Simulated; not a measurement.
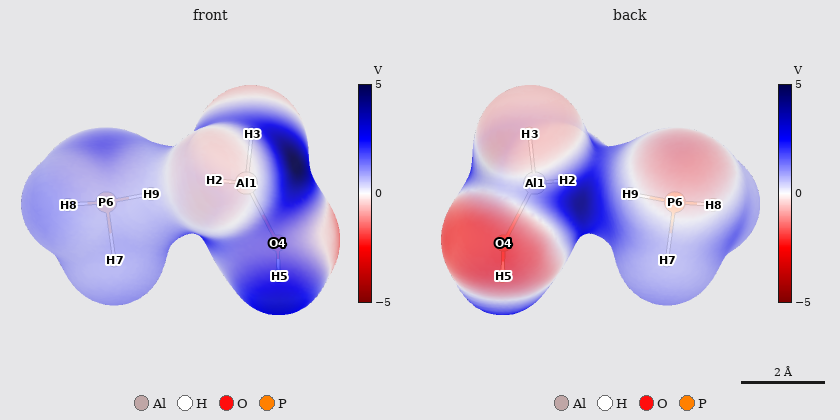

AlH$_{3}$O···PH$_{3}$. The molecular electrostatic potential painted on the density surface at 0.004 e/bohr³, seen from the front and from behind; red is negative and blue positive.

Computed with RKS B3LYP/def2-SVP.

Input

```
crystal:
  periodic: [false, false, false]
  atoms:
    - { symbol: Al, position_ang: [0.0, 0.0, 0.0] }
    - { symbol: H, position_ang: [0.0, 0.0, 1.91] }
    - { symbol: H, position_ang: [1.351, 0.0, -0.78] }
    - { symbol: O, position_ang: [-1.5415, 0.0, -0.89] }
    - { symbol: H, position_ang: [-2.0512, -0.8467, -0.6815] }
    - { symbol: P, position_ang: [-0.3227, 2.427, 0.8135] }
    - { symbol: H, position_ang: [-1.6424, 2.8563, 0.5127] }
    - { symbol: H, position_ang: [-0.1141, 2.4883, 2.2168] }
    - { symbol: H, position_ang: [-0.1288, 0.9688, 1.965] }
basis:
  gaussian: { orbitals: def2-SVP }
hamiltonian:
  xc: b3lyp
relax:
  f_tol: 0.15
  max_steps: 25
  restrain:
    - { distance: [0, 5], at: 3.48, k: 30.0 }
    - { distance: [8, 1], at: 1.86, k: 30.0 }
    - { distance: [0, 1], at: 1.56, k: 30.0 }
    - { distance: [8, 5], at: 1.42, k: 30.0 }
output:
  orbitals: {}
```

Launched as:

```sh
dft run input.yaml --threads 1 --pin off --max-ram 2048MiB --backend cpu --events-out ev --progress --plain --runs-dir out
```

The fields are those of the run's last geometry, not of the input's.

Q: Which sites attract a positive test charge, and which a negative one?

A: A positive charge is drawn to the negative regions and a negative charge to the positive ones. The most negative region (about −1.7 V) lies over O4, the most positive (about +4.7 V) over Al1. O4 is a likely acceptor of a hydrogen bond.

The B3LYP/def2-SVP relaxation behind this (9 atoms in its input) took 15 s (wall time) on one thread of Intel Xeon 6975P-C (Granite Rapids), with a peak memory of 0.16 GiB. The host was shared, so the time is rough. The program was a development build.
